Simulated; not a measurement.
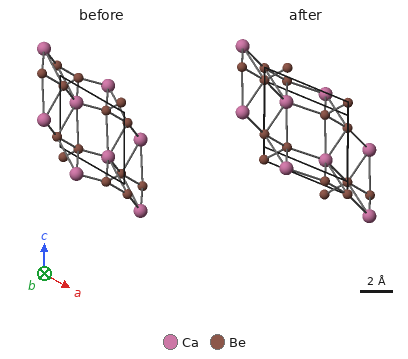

The structure of crystalline CaBe$_{2}$ (built on the random type) (coarse preliminary run) before (left) and after (right) a relaxation, at one scale.

A ball-and-stick model of the cell of the calculation, seen along the b axis.

Case: random cell with space group Immm (No. 71).

Method: DFT PBE, scalar-relativistic, plane waves, PAW. Settings: plane-wave cutoff 420 eV; k-point mesh 4 × 4 × 4; occupations gaussian; smearing width 0.1 eV; no spin polarisation; cell and atoms relaxed; force threshold 0.04 eV/Å; at most 70 steps.

Describe what moved and what it gained.

The largest moves relative to the cell, 0.27 Å, are those of Be atoms. Largest moves by element: Be 0.27 Å, Ca 0.08 Å. The drawn cell changes as follows: a = b = c 4.883 → 5.856 Å (+19.9 %), α 112.5° → 129.0°, β 109.6° → 102.0°, γ 106.4° → 99.4°; the volume changes by +57.6 %. Near-neighbour distances that change, for instance: Ca–Ca 2.849 → 3.887 Å, Be–Ca 2.083 → 2.854 Å, Ca–Ca 2.780 → 3.488 Å, Be–Be 1.321 → 2.017 Å. Among the angles between lasting bonds that change: Be–Ca–Be 139.0° → 150.1°, Be–Ca–Be 130.9° → 122.2°, Ca–Be–Ca 130.9° → 122.2°. The space group stays Immm (No. 71). The energy falls by 11.079 eV per cell of the calculation in 10 accepted moves (13 points after the start). The largest force component goes from 12 to 0.025 eV/Å. The pressure goes from 40.78 to −0.13 GPa. The line search rejected the trial step at point 8 of the run. At 2 points the geometry stayed and the basis and grid were re-selected for the new cell (energy shift of 99.6 meV per cell of the calculation at most each time).

Timing: the PBE cell relaxation behind this (6 atoms in its input) needed 43 s on one thread of Arm Neoverse V1, with a peak memory of 0.38 GiB. Launch command: `dft run input.yaml --threads 1 --pin off --max-ram 2560MiB --backend cpu --events-out ev --progress --plain --runs-dir out`. The host was shared with other jobs. The program was a development build.
